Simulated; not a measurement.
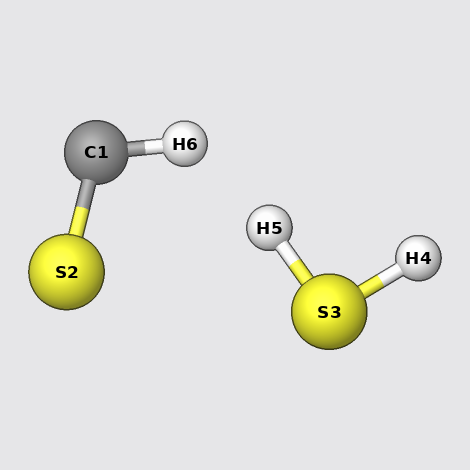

The species has charge −1 and is a spin singlet. The computed structure is the end point of a PBE0-D4/def2-TZVPD optimisation. No frequency run is at hand to confirm it as a minimum.

Describe the coordination of atom 3.

S3 has 2 neighbours (H4 at 1.35, H5 at 1.37 Å); the arrangement is bent.

How are the neighbours of atom 1 arranged?

C1 has 2 neighbours (S2 at 1.65, H6 at 1.14 Å); the arrangement is bent.

The PBE0-D4/def2-TZVPD run behind this (6 atoms in its input) took 24 s (wall time) on 2 threads of Arm Neoverse V2. The host was shared with other jobs. The program was a development build.
